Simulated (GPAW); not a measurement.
# honeycomb SnTe monolayer: simulated STM images

Aim: Tersoff-Hamann images of honeycomb SnTe monolayer at several biases.

Main program and level: GPAW 26.7.0; GPAW, PAW setups; layer in a repeated cell with vacuum, relaxation of atoms and in-plane cell, in the first sound run; inputs show where later runs differ.

### 1. Set-up

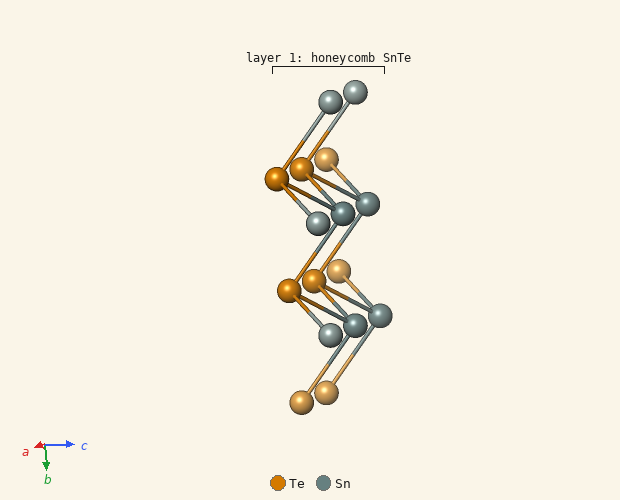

The starting structure, seen from the side, with the c axis across the page (tellurium orange, tin teal). 2×2×1 cells are drawn. Some periodic images of atoms are drawn too.

The cell holds 2 atoms: 1 Te and 1 Sn. Its edges and angles: a = 4.180 Å, b = 4.180 Å, c = 15.690 Å, α = 90.0°, β = 90.0°, γ = 120.0°. Vacuum lies along c.

### 2. Relaxing the atoms

Forces are removed first; all later runs use this geometry.

File run.py:

```python
import json
import numpy as np
from ase import Atoms
from ase.filters import FrechetCellFilter
from ase.optimize import BFGS
from gpaw import GPAW, PW

slab = Atoms(
    ['Te', 'Sn'],
    positions=[
        [2.09000, 1.20666, 7.00000],
        [-0.00000, 2.41332, 8.69000]],
    cell=[[4.18, 0.0, 0.0], [-2.09, 3.61999, 0.0], [0.0, 0.0, 15.69]],
    pbc=[True, True, True])

slab.calc = GPAW(mode=PW(600), xc='PBE', kpts={'size': (9, 9, 1), 'gamma': True},
                 occupations={'name': 'fermi-dirac', 'width': 0.05}, nbands='200%',
                 convergence={'density': 1e-05}, maxiter=200,
                 symmetry={'tolerance': 1e-3}, txt='slab.txt')
result = {}
# The in-plane cell is free; stress needs a cell that repeats along all three vectors
path = []
opt = BFGS(FrechetCellFilter(slab, mask=[1, 1, 0, 0, 0, 1]), maxstep=0.2)
opt.attach(lambda: path.append((slab.get_potential_energy(), slab.positions.tolist(), slab.get_forces().tolist())))
result['relaxed'] = bool(opt.run(fmax=0.02, steps=45))
result['path'] = path
result['cell'] = slab.cell.tolist()
print('in-plane lattice', slab.cell.cellpar().round(4)[[0, 1, 5]])
energy = slab.get_potential_energy()
fermi = slab.calc.get_fermi_level()
v = slab.calc.get_electrostatic_potential().mean((0, 1)) - fermi
n = slab.calc.get_pseudo_density().mean((0, 1))
L = slab.cell[2, 2]
z = np.arange(len(v)) * L / len(v)
low, high = slab.positions[:, 2].min(), slab.positions[:, 2].max()
below, above = np.interp([low - 4.8, high + 4.8], z, v)
slopes = [np.interp(x, z, np.gradient(v, z)) for x in (low - 4.8, high + 4.8)]
eps = np.array([[slab.calc.get_eigenvalues(k, s) for k in range(len(slab.calc.get_ibz_k_points()))]
                for s in range(slab.calc.get_number_of_spins())]) - fermi
top, bottom = eps[eps < 0].max(), eps[eps > 0].min()
dipole = slab.get_dipole_moment()[2]
print(f'energy {energy:.4f} eV, Fermi level {fermi:.4f} eV, dipole {dipole:.5f} e A')
print(f'potential 4.8 A off the faces, from the Fermi level: lower {below:.4f} eV, upper {above:.4f} eV')
print(f'slope of the potential there: lower {slopes[0]:.5f}, upper {slopes[1]:.5f} eV/A')
print(f'nearest levels on the mesh: {top:.4f} and {bottom:.4f} eV')
print('magnetic moment', round(slab.get_magnetic_moment(), 3))
result.update(energy=energy, fermi=fermi, dipole=dipole, below=below, above=above, slopes=slopes, edges=[top, bottom],
              z=z.tolist(), v=v.tolist(), n=n.tolist(), positions=slab.positions.tolist(),
              forces=slab.get_forces(apply_constraint=False).tolist(), moments=slab.get_magnetic_moments().tolist())
json.dump(result, open('result.json', 'w'))
```

The run is started by

```sh
$ OMP_NUM_THREADS=1 OPENBLAS_NUM_THREADS=1 python run.py
```

The log of the run:

```text
Step          Energy          fmax
BFGS:    0       -7.588493        0.040153
BFGS:    1       -7.588566        0.030158
BFGS:    2       -7.588654        0.005803
in-plane lattice [  4.1753   4.1753 120.    ]
energy -7.5887 eV, Fermi level -1.5585 eV, dipole 0.06205 e A
potential 4.8 A off the faces, from the Fermi level: lower 4.4606 eV, upper 4.2509 eV
slope of the potential there: lower 0.04732, upper 0.04812 eV/A
nearest levels on the mesh: -0.9445 and 0.9647 eV
magnetic moment 0.0
```

It took 63 s on 1 thread of Arm Neoverse V2, shared host; peak memory 0.31 GiB.

This step gave:

```yaml
dipole_along_the_normal: 0.06205 e·Å
levels_nearest_the_fermi_level_on_the_mesh: -0.9445, 0.9647 eV from the Fermi level
```

Table of electrostatic potential energy of an electron (without an applied field's), less the Fermi level, planar mean by z:

```tsv
z (Å)	electrostatic potential energy of an electron (without an applied field's), less the Fermi level, planar mean (eV)
0	4.36
2	4.45
4	4.53
6	1.73
8	-4.57
10	2.69
12	4.17
14	4.28
```

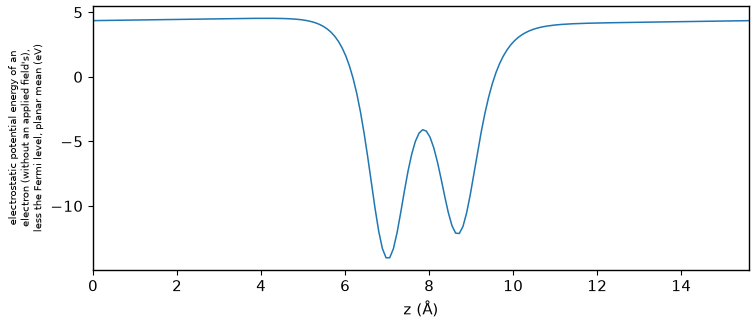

Electrostatic potential energy of an electron (without an applied field's), less the Fermi level, planar mean, plotted against z.

The pseudo valence density, planar mean by z:

```tsv
z (Å)	pseudo valence density, planar mean (e/Å³)
2	2.6e-6
4	5.1e-4
6	0.110
8	0.304
10	0.0455
12	3.3e-4
14	2.4e-6
```

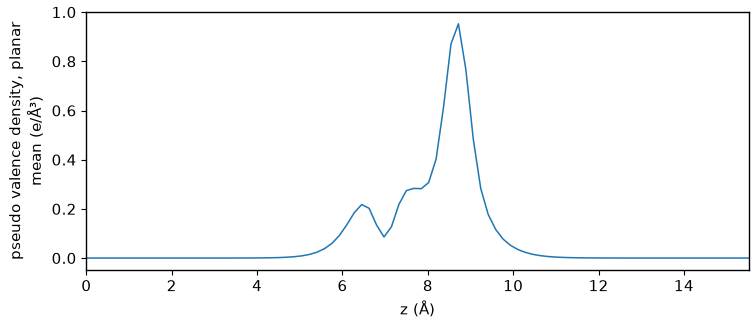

Pseudo valence density, planar mean, plotted against z.

The relaxation lowered the energy of the cell by 1.6e-4 eV (energies extrapolated to zero smearing; the optimiser's log prints free energies). The largest force left on a free atom is 0.0058 eV/Å.

### 3. Plane waves, PBE

With the geometry fixed, the planar mean of the potential gives the vacuum level on each side.

This step: GPAW, PAW setups; slab in vacuum (GPAW 26.7.0).

File run.py:

```python
import json
import numpy as np
from ase import Atoms
from ase.dft.stm import STM
from gpaw import GPAW, PW

slab = Atoms(
    ['Te', 'Sn'],
    positions=[
        [2.08763, 1.20529, 7.00000],
        [-0.00000, 2.41059, 8.68563]],
    cell=[[4.17527, -0.0, 0.0], [-2.08763, 3.61589, 0.0], [0.0, 0.0, 15.6856]],
    pbc=[True, True, False])

slab.calc = GPAW(mode=PW(400), xc='PBE', kpts={'size': (9, 9, 1), 'gamma': True},
                 occupations={'name': 'fermi-dirac', 'width': 0.05}, nbands='200%',
                 convergence={'density': 1e-05}, maxiter=200,
                 poissonsolver={'dipolelayer': 'xy'},
                 symmetry={'tolerance': 1e-3}, txt='slab.txt')
result = {}
energy = slab.get_potential_energy()
fermi = slab.calc.get_fermi_level()
v = slab.calc.get_electrostatic_potential().mean((0, 1)) - fermi
n = slab.calc.get_pseudo_density().mean((0, 1))
L = slab.cell[2, 2]
z = np.arange(len(v)) * L / len(v)
low, high = slab.positions[:, 2].min(), slab.positions[:, 2].max()
below, above = np.interp([low - 4.8, high + 4.8], z, v)
slopes = [np.interp(x, z, np.gradient(v, z)) for x in (low - 4.8, high + 4.8)]
eps = np.array([[slab.calc.get_eigenvalues(k, s) for k in range(len(slab.calc.get_ibz_k_points()))]
                for s in range(slab.calc.get_number_of_spins())]) - fermi
top, bottom = eps[eps < 0].max(), eps[eps > 0].min()
dipole = slab.get_dipole_moment()[2]
print(f'energy {energy:.4f} eV, Fermi level {fermi:.4f} eV, dipole {dipole:.5f} e A')
print(f'potential 4.8 A off the faces, from the Fermi level: lower {below:.4f} eV, upper {above:.4f} eV')
print(f'slope of the potential there: lower {slopes[0]:.5f}, upper {slopes[1]:.5f} eV/A')
print(f'nearest levels on the mesh: {top:.4f} and {bottom:.4f} eV')
print('magnetic moment', round(slab.get_magnetic_moment(), 3))
result.update(energy=energy, fermi=fermi, dipole=dipole, below=below, above=above, slopes=slopes, edges=[top, bottom],
              z=z.tolist(), v=v.tolist(), n=n.tolist(), positions=slab.positions.tolist(),
              forces=slab.get_forces(apply_constraint=False).tolist(), moments=slab.get_magnetic_moments().tolist())

# Images need the states of the whole zone, up to time reversal
slab.calc = slab.calc.fixed_density(symmetry={'point_group': False}, txt='states.txt', nbands='260%',
                                    convergence={'bands': 'CBM+0.8'})
stm = STM(slab)
result['stm'] = []
for bias in [-0.5, 0.5]:
    height = high + 4.0
    current = stm.get_averaged_current(bias, height)
    x, y, h = stm.scan(bias, current)
    i, f = divmod(height / L * stm.ldos.shape[2], 1)
    I = abs((1 - f) * stm.ldos[:, :, int(i)] + f * stm.ldos[:, :, int(i) + 1])
    print(f'bias {bias} V: mean current at 4.0 A {current:.4e}, corrugation {np.ptp(h):.4f} A')
    result['stm'].append(dict(bias=bias, current=current, h=(h - high).tolist(), I=I.tolist()))
json.dump(result, open('result.json', 'w'))
```

The log of the run:

```text
energy -7.4545 eV, Fermi level -1.5592 eV, dipole 0.04439 e A
potential 4.8 A off the faces, from the Fermi level: lower 4.6261 eV, upper 4.0915 eV
slope of the potential there: lower -0.00028, upper 0.00065 eV/A
nearest levels on the mesh: -0.9431 and 0.9618 eV
magnetic moment 0.0
bias -0.5 V: mean current at 4.0 A 0.0000e+00, corrugation 0.0000 A
bias 0.5 V: mean current at 4.0 A 0.0000e+00, corrugation 0.0000 A
```

Wall time 48 s (1 thread); peak memory 0.32 GiB.

This step gave:

```
dipole along the normal                    : 0.04439 e·Å
levels nearest the Fermi level on the mesh : -0.9431, 0.9618 eV from the Fermi level
upper work function                        : 4.092 eV
lower work function                        : 4.626 eV
upper ionisation energy                    : 5.035 eV
```

Table of electrostatic potential energy of an electron (without an applied field's), less the Fermi level, planar mean by z:

```tsv
z (Å)	electrostatic potential energy of an electron (without an applied field's), less the Fermi level, planar mean (eV)
0	4.36
1	4.63
2	4.63
3	4.63
4	4.61
5	4.44
6	1.70
7	-14.1
8	-4.61
9	-8.68
10	2.68
11	3.97
12	4.08
13	4.09
14	4.09
15	4.09
```

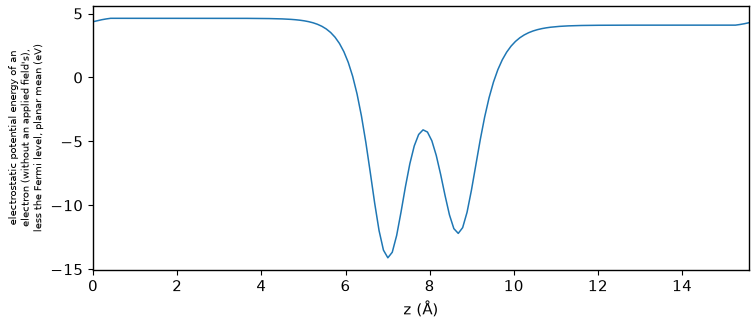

Electrostatic potential energy of an electron (without an applied field's), less the Fermi level, planar mean against z.

Pseudo valence density, planar mean against z:

```tsv
z (Å)	pseudo valence density, planar mean (e/Å³)
2	2.5e-6
4	5.1e-4
6	0.111
8	0.313
10	0.0455
12	3.5e-4
14	3.4e-6
```

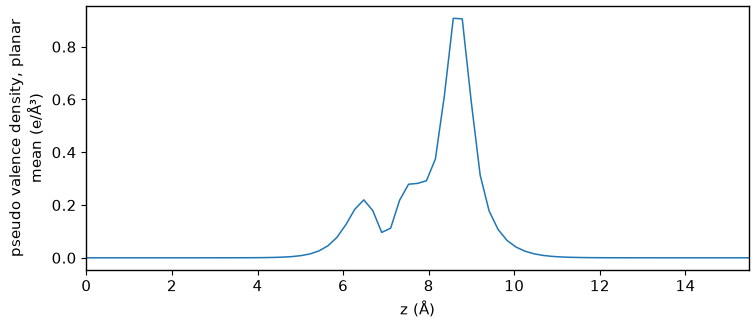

Pseudo valence density, planar mean, plotted against z.

The layer is gapped, so the Fermi level lies somewhere inside the gap, set by smearing and numerics, and these work functions are no property of the material; the band edges below the vacuum level are. The potential is flat to 6.5e-4 eV/Å where it is read, so the vacuum is wide enough. At -0.5 and 0.5 V the search found no usable constant-current contour near the set height, since the window lies inside the gap and carries no current, so the printed corrugation is no image; it is left out.

### 4. A changed run

One more run, with changed settings.

Changes to run.py since step 3:

```diff
@@ -3,3 +3,2 @@
 from ase import Atoms
-from ase.dft.stm import STM
 from gpaw import GPAW, PW
@@ -15,4 +14,4 @@
 slab.calc = GPAW(mode=PW(400), xc='PBE', kpts={'size': (9, 9, 1), 'gamma': True},
-                 occupations={'name': 'fermi-dirac', 'width': 0.05}, nbands='200%',
-                 convergence={'density': 1e-05}, maxiter=200,
+                 occupations={'name': 'fermi-dirac', 'width': 1.0}, nbands='200%',
+                 convergence={'density': 1e-05}, maxiter=100,
                  poissonsolver={'dipolelayer': 'xy'},
@@ -41,16 +40,2 @@
               forces=slab.get_forces(apply_constraint=False).tolist(), moments=slab.get_magnetic_moments().tolist())
-
-# Images need the states of the whole zone, up to time reversal
-slab.calc = slab.calc.fixed_density(symmetry={'point_group': False}, txt='states.txt', nbands='260%',
-                                    convergence={'bands': 'CBM+0.8'})
-stm = STM(slab)
-result['stm'] = []
-for bias in [-0.5, 0.5]:
-    height = high + 4.0
-    current = stm.get_averaged_current(bias, height)
-    x, y, h = stm.scan(bias, current)
-    i, f = divmod(height / L * stm.ldos.shape[2], 1)
-    I = abs((1 - f) * stm.ldos[:, :, int(i)] + f * stm.ldos[:, :, int(i) + 1])
-    print(f'bias {bias} V: mean current at 4.0 A {current:.4e}, corrugation {np.ptp(h):.4f} A')
-    result['stm'].append(dict(bias=bias, current=current, h=(h - high).tolist(), I=I.tolist()))
 json.dump(result, open('result.json', 'w'))
```

The log of the run:

```text
energy -6.9280 eV, Fermi level -1.8709 eV, dipole 0.01185 e A
potential 4.8 A off the faces, from the Fermi level: lower 4.9456 eV, upper 4.7964 eV
slope of the potential there: lower -0.04689, upper 0.05344 eV/A
nearest levels on the mesh: -1.1029 and 0.9638 eV
magnetic moment 0.0
```

Run time: 15 s. Hardware: 1 thread; peak memory 0.19 GiB.

The run finished. A setting was moved off its sound value on purpose, so it serves as a test and not as the result.

The fault put into the input: a smearing of electronvolts (width = 1.0).

The two runs compared:

```tsv
quantity	this run	sound run	difference
dipole along the normal (e·Å)	0.011853	0.044390	-0.0325
```

The two runs differ clearly in the dipole along the normal: 0.0119 e·Å against 0.0444 e·Å.

### 5. What came out

* work function, upper and lower face (Fermi level placed in the gap by the smearing): 4.092 and 4.626 eV
* ionisation energy from the upper face (highest filled level on the mesh): 5.03 eV
* electron affinity from the upper face (lowest empty Kohn-Sham level on the mesh): 3.13 eV
* dipole along the normal: 0.0444 e Å

In words: With plane waves and PBE the ionisation energy from the upper face is 5.03 eV and the Kohn-Sham electron affinity 3.13 eV. The two faces differ by 0.53 eV, the step that the slab's dipole makes (e p/(ε0 A) gives 0.53 eV), so the dipole layer is needed. The levels nearest the Fermi level on the mesh lie 1.90 eV apart, so the slab is gapped there: the smearing puts the Fermi level inside the gap, and from either face the ionisation energy is the work function plus 0.94 eV. Both are Kohn-Sham levels on the mesh, and semilocal gaps are too small, so the affinity tends to come out too large and the ionisation energy too small. With elements this heavy, spin-orbit coupling can move band edges by tenths of an eV. The relaxation of atoms and cell ran in a fully periodic cell without the dipole layer, so the atoms of this polar layer felt a small spurious field. The layer's cell and atoms come from the relaxation; spin-orbit coupling and temperature are left out.

[Logs are printed without paths, hosts, clocks, repeated set-up lines and the standing remarks that a program may print on its own settings, such as how far it seeks lower states.]

[Hosts, paths, dates, database ids (printed as entryN), source tags and the programs' standing remarks are cut or masked in the printed files.]
